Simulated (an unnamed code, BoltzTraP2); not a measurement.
## LaSb (invented, started as zincblende): deformation potentials from strained cells

What does a small strain do to the gap and valleys of LaSb (invented, started as zincblende)? The cell was relaxed beforehand at this level; its volume lies 26.2 % under that of the starting entry.

Calculated with the unnamed code; DFT PBE, scalar-relativistic, plane waves, PAW.

**1. The starting structure**

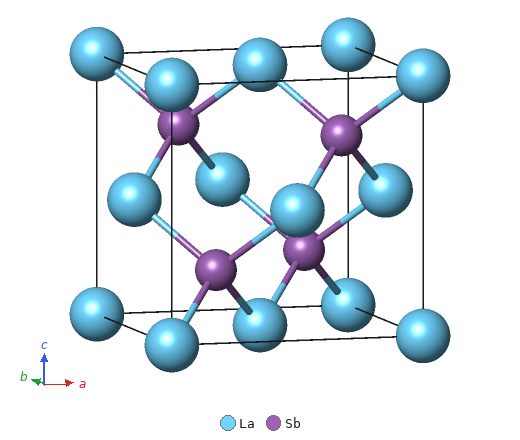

Start, viewed slightly off an axis; lanthanum blue, antimony purple. This picture shows the conventional cell, with its axes. Bonds to atoms that aren't drawn are left out. Some periodic images of atoms are drawn too.

**2. Tighter thresholds**

The runs that follow take small differences, which need a base closer to rest than an ordinary relaxation gives.

Input file input.yaml:

```yaml
crystal:
  lattice:
    - [0.0, 3.6425743151, 3.6425743151]
    - [3.6425743151, 0.0, 3.6425743151]
    - [3.6425743151, 3.6425743151, 0.0]
  atoms:
    - { symbol: La, position: [0.0, 0.0, 0.0] }
    - { symbol: Sb, position: [0.75, 0.75, 0.75] }
kpoints:
  mp_grid: { grid: [6, 6, 6] }
hamiltonian:
  xc: pbe
scf:
  occupations: { method: fixed }
output:
  forces: true
  stress: true
  eigenvalues: true
relax:
  adjacent_minimum: "off"
  f_tol: 0.001
  max_steps: 60
  cell: { stress_tol: 0.01 }
```

Launch:

```
$ dft run input.yaml --threads 2 --pin off --max-ram 5120MiB --backend cpu --events-out ev --progress --plain --runs-dir out
```

Numbers of over 12 decimals in the logs are rounded to 6 here.

Output:

```text
Engine: dft, aarch64-unknown-linux-gnu
Pseudopotentials: kind: paw
Pseudopotential: La, paw, valence charge 11, recommended cutoff 420 eV (normal), La.paw
Pseudopotential: Sb, paw, valence charge 15, recommended cutoff 420 eV (normal), Sb.paw
Functional definition: PBE
  parameter kappa = 0.804
  parameter beta = 0.066725
  exchange = pbe_x(kappa = kappa, mu = beta*pi^2/3)
[...]
--- Relaxed structure (3 steps of the walk, 3 accepted, 1 SCFs on fresh bases) ---
  F+E_penalty+E_count = -12736.05182963 eV   max|allowed force component| = 3.412e-17 eV/Å   (the final SCF, on the basis selected at the relaxed cell)
  cell:  # Å, volume = 96.5472 Å³
    - [0, 3.641133, 3.641133]
    - [3.641133, 0, 3.641133]
    - [3.641133, 3.641133, 0]
  atoms:
    - { symbol: La, position: [0, 0, 0] }
    - { symbol: Sb, position: [0.75, 0.75, 0.75] }
[key lines of the parts left out:]
SCF converged after 7 iterations
Free energy (F): -12736.051830 eV
Fermi energy:    5.387445 eV
P = ⅓ Tr σ = 0.0001 GPa (0.001 kbar)
```

Elapsed: 6.3 s, on 2 threads of Arm Neoverse V2, shared host; peak memory 0.34 GiB; 12 s of CPU time.

Little changed from the start: no atom moved by 0.005 Å and no cell edge by 0.1 %.

This step gave:

```yaml
free_energy: -12736.0518 eV
pressure: 7.99e-5 GPa
energy_per_atom: -6368.0259 eV
volume_per_atom: 48.27 Å³
vbm_k: 0.1667, -0.5, -0.3333
cbm_k: 0.1667, -0.5, -0.3333
gap_on_the_ground_state_mesh: 1.335 eV
direct_gap_on_the_ground_state_mesh: 1.335 eV
```

**3. Curvature at the band edges**

Central differences along 13 directions give the curvature at each extremum. Two step lengths are used, which the caption names.

Input file input.yaml:

```yaml
crystal:
  lattice:
    - [0.0, 3.6411331517, 3.6411331517]
    - [3.6411331517, 0.0, 3.6411331517]
    - [3.6411331517, 3.6411331517, 0.0]
  atoms:
    - { symbol: La, position: [0.0, 0.0, 0.0] }
    - { symbol: Sb, position: [0.75, 0.75, 0.75] }
kpoints:
  mp_grid: { grid: [6, 6, 6] }
hamiltonian:
  xc: pbe
scf:
  occupations: { method: gaussian, width: 0.01 }
  n_extra_bands: 8
output:
  eigenvalues: true
  eigenstates:
    kpoints:
      - [0.25, -0.5, -0.25]
      - [0.25, -0.495363965, -0.245363965]
      - [0.254636035, -0.5, -0.245363965]
      - [0.254636035, -0.495363965, -0.25]
      - [0.253278172, -0.496721828, -0.243443657]
      - [0.246721828, -0.496721828, -0.25]
      - [0.253278172, -0.493443657, -0.246721828]
      - [0.246721828, -0.5, -0.246721828]
      [... 204 more points cut here ...]
checkpoint:
  read: start.run
  write: ck
  compress: false
  write_wavefunctions: false
  write_every: 100000
```

Output:

```text
Warning: checkpoint.read: basis.xc_grid differs: saved 2, current 1 (points along each axis for each point of the dense box; where the key is left out runs that use forces, runs that use the stress, dielectric runs by a finite field, finite-displacement phonons, runs of phonons.displacement_patterns under a GGA or a meta-GGA, phonons by method: dfpt, dielectric runs by the response, runs on support functions, runs on [...]
[...]
--- Band table (eV; the first three rows and the last of 16) ---
  k-point 0: bands = [... 9 lower, -2.4019, 4.4801, 4.4801, 4.4801, 6.9774, 7.5097, 7.5097, 7.5097, ... 4 higher]
  k-point 1: bands = [... 9 lower, -2.2925, 4.2781, 4.5664, 4.5664, 7.2065, 7.4794, 7.4794, 7.4991, ... 4 higher]
  k-point 2: bands = [... 9 lower, -2.0770, 4.1421, 4.7215, 4.7215, 7.3457, 7.4316, 7.4316, 7.4746, ... 4 higher]
  k-point 15: bands = [... 9 lower, -1.8230, 4.0500, 4.8525, 5.3875, 6.7229, 7.4143, 7.4500, 7.5007, ... 4 higher]
[key lines of the parts left out:]
SCF converged after 3 iterations
Free energy (F): -12736.051836 eV
Fermi energy:    6.055177 eV
```

Elapsed: 14 s, on 2 threads; peak memory 0.47 GiB; 28 s of CPU time.

Numbers from this step:

| Item | Value |
| --- | --- |
| gap | 1.314 eV |
| least direct gap at the extrema | 1.314 eV |

Principal masses from central differences at 0.008 and 0.03 1/Å; none where several bands meet, where no mass tensor could be fitted or where the gap at the point is too small for a parabola; further search points (duplicates, points on the flank of a listed extremum, points without a mass tensor) are left out. Band extrema:

| band | point | k1 | k2 | k3 | valleys in the zone | degeneracy | E - E_VBM (eV) | direct gap there (eV) | m1 (m_e) | m2 (m_e) | m3 (m_e) | DOS mass of one valley (m_e) | conductivity mass (m_e) | non-parabolicity (1/eV) |
| --- | --- | --- | --- | --- | --- | --- | --- | --- | --- | --- | --- | --- | --- | --- |
| conduction | W | 0.25 | -0.5 | -0.25 | 6 | 1 | 1.314 | 1.314 | 0.823 | 0.823 | 4.57 | 1.46 | 1.13 | - |
| conduction | Γ-X 0.82 | 0 | 0.4083 | 0.4083 | 6 | 1 | 1.361 | 1.488 | 1.24 | 1.24 | 1.51 | 1.33 | 1.32 | - |
| valence | W | 0.25 | -0.5 | -0.25 | 6 | 1 | 0 | 1.314 | 0.661 | 0.661 | 13.9 | 1.82 | 0.969 | - |

The refined gap is 1.314 eV, 21 meV under the value on the ground-state mesh, which misses an extremum. Spin–orbit coupling is left out, and with these heavy atoms it can move the edges and change the masses.

**4. Strained cell: uniform, +0.5 %**

Uniform scaling of the cell gives the volume potentials and the stiffness against it.

The cell differs from the one that the last finished run ended in (a 5.149 → 5.175 Å, b 5.149 → 5.175 Å, c 5.149 → 5.175 Å).

Input file input.yaml:

```yaml
crystal:
  lattice:
    - [0.0, 3.6593388174, 3.6593388174]
    - [3.6593388174, 0.0, 3.6593388174]
    - [3.6593388174, 3.6593388174, 0.0]
  atoms:
    - { symbol: La, position: [0.0, 0.0, 0.0] }
    - { symbol: Sb, position: [0.75, 0.75, 0.75] }
kpoints:
  mp_grid: { grid: [6, 6, 6] }
hamiltonian:
  xc: pbe
scf:
  occupations: { method: gaussian, width: 0.01 }
  n_extra_bands: 6
output:
  forces: true
  stress: true
  eigenvalues: true
  eigenstates:
    kpoints:
      - [-0.25, 0.5, 0.25]
      - [0.5, -0.25, 0.25]
      - [-0.25, 0.25, 0.5]
      - [-0.132956432, -0.468644044, 0.335687612]
      - [-0.468644044, -0.132956432, 0.335687612]
      - [-0.132956432, 0.335687612, -0.468644044]
      - [-0.468644044, 0.335687612, -0.132956432]
      - [0.335687612, -0.132956432, -0.468644044]
      - [0.335687612, -0.468644044, -0.132956432]
      - [0.0, 0.408287109, 0.408287109]
      - [0.408287109, 0.0, 0.408287109]
      - [0.408287109, 0.408287109, 0.0]
      - [-0.25, 0.5, 0.25]
      - [0.5, -0.25, 0.25]
      - [-0.25, 0.25, 0.5]
  write_potential: true
  volumetric_format: npy
```

Output:

```text
[...]
Crystal: 2 atoms, lattice volume = 98.003 Å³
Basis set: ecut = 420 eV, 1917 PW (Γ), exchange–correlation on 72×72×72 points (8 copies of the dense FFT grid, shifted against one another)
Bands: 19, of which v1, the nominal top of the filled ones, is band 13 counted from 1 (12 counted from 0)
Symmetry: 24 space group operations
[...]
k-points: 16 of 216 (time reversal used)
[...]
k-point 0: bands = [... 9 lower, -2.5077, 4.3677, 4.3677, 4.3677, 6.8236, 7.3333, 7.3333, 7.3333, ... 2 higher]
  k-point 1: bands = [... 9 lower, -2.4026, 4.1663, 4.4519, 4.4519, 7.0445, 7.3086, 7.3086, 7.3230, ... 2 higher]
  k-point 2: bands = [... 9 lower, -2.1951, 4.0263, 4.6035, 4.6035, 7.1783, 7.2635, 7.2635, 7.2992, ... 2 higher]
  k-point 15: bands = [... 9 lower, -1.9508, 3.9400, 4.7248, 5.2474, 6.5967, 7.2457, 7.2754, 7.3239, ... 2 higher]
[key lines of the parts left out:]
SCF converged after 6 iterations
Free energy (F): -12736.049666 eV
Fermi energy:    5.922042 eV
P = ⅓ Tr σ = -0.4705 GPa (-4.705 kbar)
```

It took 2.9 s on 2 threads; peak memory 0.33 GiB.

From the run's Fermi level; bands 1 to 13 are filled. Levels at the listed points:

| k1 | k2 | k3 | band 11 (eV) | band 12 (eV) | band 13 (eV) | band 14 (eV) | band 15 (eV) | band 16 (eV) |
| --- | --- | --- | --- | --- | --- | --- | --- | --- |
| -0.25 | 0.5 | 0.25 | -1.643 | -1.595 | -0.6698 | 0.659 | 1.327 | 1.352 |
| 0.5 | -0.25 | 0.25 | -1.643 | -1.595 | -0.6698 | 0.659 | 1.327 | 1.352 |
| -0.25 | 0.25 | 0.5 | -1.643 | -1.595 | -0.6698 | 0.659 | 1.327 | 1.352 |
| -0.133 | -0.4686 | 0.3357 | -1.983 | -1.187 | -0.6926 | 0.6775 | 1.326 | 1.353 |
| -0.4686 | -0.133 | 0.3357 | -1.983 | -1.187 | -0.6926 | 0.6775 | 1.326 | 1.353 |
| -0.133 | 0.3357 | -0.4686 | -1.983 | -1.187 | -0.6926 | 0.6775 | 1.326 | 1.353 |
| -0.4686 | 0.3357 | -0.133 | -1.983 | -1.187 | -0.6926 | 0.6775 | 1.326 | 1.353 |
| 0.3357 | -0.133 | -0.4686 | -1.983 | -1.187 | -0.6926 | 0.6775 | 1.326 | 1.353 |
| 0.3357 | -0.4686 | -0.133 | -1.983 | -1.187 | -0.6926 | 0.6775 | 1.326 | 1.353 |
| 0 | 0.4083 | 0.4083 | -2.284 | -0.7918 | -0.7918 | 0.7046 | 1.336 | 1.367 |
| 0.4083 | 0 | 0.4083 | -2.284 | -0.7918 | -0.7918 | 0.7046 | 1.336 | 1.367 |
| 0.4083 | 0.4083 | 0 | -2.284 | -0.7918 | -0.7918 | 0.7046 | 1.336 | 1.367 |
| -0.25 | 0.5 | 0.25 | -1.643 | -1.595 | -0.6698 | 0.659 | 1.327 | 1.352 |
| 0.5 | -0.25 | 0.25 | -1.643 | -1.595 | -0.6698 | 0.659 | 1.327 | 1.352 |
| -0.25 | 0.25 | 0.5 | -1.643 | -1.595 | -0.6698 | 0.659 | 1.327 | 1.352 |

The pressure is -0.47 GPa.

The run ends at a pressure of -0.47 GPa.

**5. Strained cell: uniform, -0.5 %**

The opposite sign, so that central differences cancel the even orders.

The cell differs from the one that the last finished run ended in (a 5.175 → 5.124 Å, b 5.175 → 5.124 Å, c 5.175 → 5.124 Å).

Edit input.yaml of step 4 so:

```diff
@@ -2,5 +2,5 @@
   lattice:
-    - [0.0, 3.6593388174, 3.6593388174]
-    - [3.6593388174, 0.0, 3.6593388174]
-    - [3.6593388174, 3.6593388174, 0.0]
+    - [0.0, 3.6229274859, 3.6229274859]
+    - [3.6229274859, 0.0, 3.6229274859]
+    - [3.6229274859, 3.6229274859, 0.0]
   atoms:
```

Output:

```text
[...]
Crystal: 2 atoms, lattice volume = 95.106 Å³
Basis set: ecut = 420 eV, 1837 PW (Γ), exchange–correlation on 72×72×72 points (8 copies of the dense FFT grid, shifted against one another)
Bands: 19, of which v1, the nominal top of the filled ones, is band 13 counted from 1 (12 counted from 0)
Symmetry: 24 space group operations
[...]
k-points: 16 of 216 (time reversal used)
[...]
k-point 0: bands = [... 9 lower, -2.2939, 4.5947, 4.5947, 4.5947, 7.1338, 7.6895, 7.6895, 7.6895, ... 2 higher]
  k-point 1: bands = [... 9 lower, -2.1800, 4.3922, 4.6832, 4.6832, 7.3711, 7.6520, 7.6520, 7.6783, ... 2 higher]
  k-point 2: bands = [... 9 lower, -1.9562, 4.2605, 4.8420, 4.8420, 7.5158, 7.6020, 7.6020, 7.6533, ... 2 higher]
  k-point 15: bands = [... 9 lower, -1.6921, 4.1623, 4.9832, 5.5308, 6.8513, 7.5856, 7.6278, 7.6809, ... 2 higher]
[key lines of the parts left out:]
SCF converged after 6 iterations
Free energy (F): -12736.049601 eV
Fermi energy:    6.191070 eV
P = ⅓ Tr σ = 0.5019 GPa (5.019 kbar)
```

The job ended after 2.8 s (2 threads; peak memory 0.33 GiB).

From the run's Fermi level; bands 1 to 13 are filled. Levels at the listed points:

| k1 | k2 | k3 | band 11 (eV) | band 12 (eV) | band 13 (eV) | band 14 (eV) | band 15 (eV) | band 16 (eV) |
| --- | --- | --- | --- | --- | --- | --- | --- | --- |
| -0.25 | 0.5 | 0.25 | -1.685 | -1.613 | -0.6549 | 0.6434 | 1.397 | 1.435 |
| 0.5 | -0.25 | 0.25 | -1.685 | -1.613 | -0.6549 | 0.6434 | 1.397 | 1.435 |
| -0.25 | 0.25 | 0.5 | -1.685 | -1.613 | -0.6549 | 0.6434 | 1.397 | 1.435 |
| -0.133 | -0.4686 | 0.3357 | -2.03 | -1.197 | -0.6795 | 0.6633 | 1.398 | 1.436 |
| -0.4686 | -0.133 | 0.3357 | -2.03 | -1.197 | -0.6795 | 0.6633 | 1.398 | 1.436 |
| -0.133 | 0.3357 | -0.4686 | -2.03 | -1.197 | -0.6795 | 0.6633 | 1.398 | 1.436 |
| -0.4686 | 0.3357 | -0.133 | -2.03 | -1.197 | -0.6795 | 0.6633 | 1.398 | 1.436 |
| 0.3357 | -0.133 | -0.4686 | -2.03 | -1.197 | -0.6795 | 0.6633 | 1.398 | 1.436 |
| 0.3357 | -0.4686 | -0.133 | -2.03 | -1.197 | -0.6795 | 0.6633 | 1.398 | 1.436 |
| 0 | 0.4083 | 0.4083 | -2.343 | -0.7862 | -0.7862 | 0.6924 | 1.414 | 1.453 |
| 0.4083 | 0 | 0.4083 | -2.343 | -0.7862 | -0.7862 | 0.6924 | 1.414 | 1.453 |
| 0.4083 | 0.4083 | 0 | -2.343 | -0.7862 | -0.7862 | 0.6924 | 1.414 | 1.453 |
| -0.25 | 0.5 | 0.25 | -1.685 | -1.613 | -0.6549 | 0.6434 | 1.397 | 1.435 |
| 0.5 | -0.25 | 0.25 | -1.685 | -1.613 | -0.6549 | 0.6434 | 1.397 | 1.435 |
| -0.25 | 0.25 | 0.5 | -1.685 | -1.613 | -0.6549 | 0.6434 | 1.397 | 1.435 |

The pressure is 0.50 GPa.

The run ends at a pressure of 0.50 GPa.

**6. Strained cell: along z, +0.5 %**

A stretch along z lowers the symmetry: it can split degenerate edges and shift valleys on the z axis against those on x and y.

The cell differs from the one that the last finished run ended in (a 5.124 → 5.162 Å, b 5.124 → 5.162 Å, c 5.124 → 5.149 Å).

Edit input.yaml of step 5 so:

```diff
@@ -2,5 +2,5 @@
   lattice:
-    - [0.0, 3.6229274859, 3.6229274859]
-    - [3.6229274859, 0.0, 3.6229274859]
-    - [3.6229274859, 3.6229274859, 0.0]
+    - [0.0, 3.6411331517, 3.6593388174]
+    - [3.6411331517, 0.0, 3.6593388174]
+    - [3.6411331517, 3.6411331517, 0.0]
   atoms:
```

Output:

```text
[...]
Crystal: 2 atoms, lattice volume = 97.030 Å³
Basis set: ecut = 420 eV, 1917 PW (Γ), exchange–correlation on 72×72×72 points (8 copies of the dense FFT grid, shifted against one another)
Bands: 19, of which v1, the nominal top of the filled ones, is band 13 counted from 1 (12 counted from 0)
Symmetry: 8 space group operations
[...]
k-points: 30 of 216 (time reversal used)
[...]
k-point 0: bands = [... 9 lower, -2.4373, 4.4384, 4.4446, 4.4446, 6.9260, 7.4498, 7.4512, 7.4512, ... 2 higher]
  k-point 1: bands = [... 9 lower, -2.3293, 4.2407, 4.5252, 4.5311, 7.1523, 7.4203, 7.4244, 7.4402, ... 2 higher]
  k-point 2: bands = [... 9 lower, -2.1165, 4.1033, 4.6768, 4.6874, 7.2897, 7.3736, 7.3773, 7.4159, ... 2 higher]
  k-point 29: bands = [... 9 lower, -1.8648, 3.6835, 5.3315, 5.3315, 6.7232, 7.3457, 7.4030, 7.4502, ... 2 higher]
[key lines of the parts left out:]
SCF converged after 6 iterations
Free energy (F): -12736.051584 eV
Fermi energy:    6.010454 eV
P = ⅓ Tr σ = -0.1606 GPa (-1.606 kbar)
```

It took 4.3 s on 2 threads; peak memory 0.36 GiB; 8.5 s of CPU time.

From the run's Fermi level; bands 1 to 13 are filled. Levels at the listed points:

| k1 | k2 | k3 | band 11 (eV) | band 12 (eV) | band 13 (eV) | band 14 (eV) | band 15 (eV) | band 16 (eV) |
| --- | --- | --- | --- | --- | --- | --- | --- | --- |
| -0.25 | 0.5 | 0.25 | -1.658 | -1.599 | -0.6615 | 0.6523 | 1.349 | 1.38 |
| 0.5 | -0.25 | 0.25 | -1.658 | -1.599 | -0.6615 | 0.6523 | 1.349 | 1.38 |
| -0.25 | 0.25 | 0.5 | -1.654 | -1.604 | -0.6721 | 0.658 | 1.355 | 1.379 |
| -0.133 | -0.4686 | 0.3357 | -1.995 | -1.194 | -0.6864 | 0.6743 | 1.35 | 1.38 |
| -0.4686 | -0.133 | 0.3357 | -1.995 | -1.194 | -0.6864 | 0.6743 | 1.35 | 1.38 |
| -0.133 | 0.3357 | -0.4686 | -1.997 | -1.192 | -0.6952 | 0.6766 | 1.353 | 1.381 |
| -0.4686 | 0.3357 | -0.133 | -2.002 | -1.186 | -0.6836 | 0.6685 | 1.349 | 1.381 |
| 0.3357 | -0.133 | -0.4686 | -1.997 | -1.192 | -0.6952 | 0.6766 | 1.353 | 1.381 |
| 0.3357 | -0.4686 | -0.133 | -2.002 | -1.186 | -0.6836 | 0.6685 | 1.349 | 1.381 |
| 0 | 0.4083 | 0.4083 | -2.301 | -0.799 | -0.7866 | 0.7046 | 1.363 | 1.395 |
| 0.4083 | 0 | 0.4083 | -2.301 | -0.799 | -0.7866 | 0.7046 | 1.363 | 1.395 |
| 0.4083 | 0.4083 | 0 | -2.307 | -0.7842 | -0.7842 | 0.6933 | 1.361 | 1.397 |
| -0.25 | 0.5 | 0.25 | -1.658 | -1.599 | -0.6615 | 0.6523 | 1.349 | 1.38 |
| 0.5 | -0.25 | 0.25 | -1.658 | -1.599 | -0.6615 | 0.6523 | 1.349 | 1.38 |
| -0.25 | 0.25 | 0.5 | -1.654 | -1.604 | -0.6721 | 0.658 | 1.355 | 1.379 |

At this level the gap is 1.33 eV on the k-mesh of the self-consistent run, which can miss the band edges.

**7. Strained cell: along z, -0.5 %**

The opposite sign, so that central differences cancel the even orders.

The cell differs from the one that the last finished run ended in (a 5.162 → 5.136 Å, b 5.162 → 5.136 Å, γ 59.8 → 60.2°).

Edit input.yaml of step 6 so:

```diff
@@ -2,4 +2,4 @@
   lattice:
-    - [0.0, 3.6411331517, 3.6593388174]
-    - [3.6411331517, 0.0, 3.6593388174]
+    - [0.0, 3.6411331517, 3.6229274859]
+    - [3.6411331517, 0.0, 3.6229274859]
     - [3.6411331517, 3.6411331517, 0.0]
```

Output:

```text
[...]
Crystal: 2 atoms, lattice volume = 96.064 Å³
Basis set: ecut = 420 eV, 1893 PW (Γ), exchange–correlation on 72×72×72 points (8 copies of the dense FFT grid, shifted against one another)
Bands: 19, of which v1, the nominal top of the filled ones, is band 13 counted from 1 (12 counted from 0)
Symmetry: 8 space group operations
[...]
k-points: 30 of 216 (time reversal used)
[...]
k-point 0: bands = [... 9 lower, -2.3661, 4.5161, 4.5161, 4.5222, 7.0293, 7.5689, 7.5689, 7.5704, ... 2 higher]
  k-point 1: bands = [... 9 lower, -2.2552, 4.3159, 4.6023, 4.6082, 7.2611, 7.5345, 7.5390, 7.5586, ... 2 higher]
  k-point 2: bands = [... 9 lower, -2.0370, 4.1813, 4.7562, 4.7669, 7.4021, 7.4863, 7.4902, 7.5339, ... 2 higher]
  k-point 29: bands = [... 9 lower, -1.7810, 3.7616, 5.4135, 5.4135, 6.8262, 7.4638, 7.5191, 7.5702, ... 2 higher]
[key lines of the parts left out:]
SCF converged after 6 iterations
Free energy (F): -12736.051583 eV
Fermi energy:    6.101829 eV
P = ⅓ Tr σ = 0.1634 GPa (1.634 kbar)
```

Run time: 4.3 s. Hardware: 2 threads; peak memory 0.35 GiB; 8.3 s of CPU time.

From the run's Fermi level; bands 1 to 13 are filled. Levels at the listed points:

| k1 | k2 | k3 | band 11 (eV) | band 12 (eV) | band 13 (eV) | band 14 (eV) | band 15 (eV) | band 16 (eV) |
| --- | --- | --- | --- | --- | --- | --- | --- | --- |
| -0.25 | 0.5 | 0.25 | -1.671 | -1.61 | -0.6653 | 0.6492 | 1.375 | 1.405 |
| 0.5 | -0.25 | 0.25 | -1.671 | -1.61 | -0.6653 | 0.6492 | 1.375 | 1.405 |
| -0.25 | 0.25 | 0.5 | -1.675 | -1.605 | -0.6547 | 0.6436 | 1.369 | 1.406 |
| -0.133 | -0.4686 | 0.3357 | -2.018 | -1.192 | -0.6878 | 0.6655 | 1.373 | 1.407 |
| -0.4686 | -0.133 | 0.3357 | -2.018 | -1.192 | -0.6878 | 0.6655 | 1.373 | 1.407 |
| -0.133 | 0.3357 | -0.4686 | -2.016 | -1.195 | -0.679 | 0.6632 | 1.37 | 1.407 |
| -0.4686 | 0.3357 | -0.133 | -2.012 | -1.2 | -0.6905 | 0.6714 | 1.375 | 1.406 |
| 0.3357 | -0.133 | -0.4686 | -2.016 | -1.195 | -0.679 | 0.6632 | 1.37 | 1.407 |
| 0.3357 | -0.4686 | -0.133 | -2.012 | -1.2 | -0.6905 | 0.6714 | 1.375 | 1.406 |
| 0 | 0.4083 | 0.4083 | -2.326 | -0.7933 | -0.7807 | 0.6912 | 1.386 | 1.423 |
| 0.4083 | 0 | 0.4083 | -2.326 | -0.7933 | -0.7807 | 0.6912 | 1.386 | 1.423 |
| 0.4083 | 0.4083 | 0 | -2.321 | -0.7955 | -0.7955 | 0.7027 | 1.388 | 1.421 |
| -0.25 | 0.5 | 0.25 | -1.671 | -1.61 | -0.6653 | 0.6492 | 1.375 | 1.405 |
| 0.5 | -0.25 | 0.25 | -1.671 | -1.61 | -0.6653 | 0.6492 | 1.375 | 1.405 |
| -0.25 | 0.25 | 0.5 | -1.675 | -1.605 | -0.6547 | 0.6436 | 1.369 | 1.406 |

The run ends at a pressure of 0.16 GPa.

[end of part 1 of 2]

[Launcher and loader lines and one remark on files are left out of these logs.]

[Logs are printed without paths, hosts, clocks, repeated set-up lines and the standing remarks that a program may print on its own settings, such as how far it seeks lower states.]

[Hosts, paths, dates, database ids (printed as entryN), source tags and the programs' standing remarks are cut or masked in the printed files.]
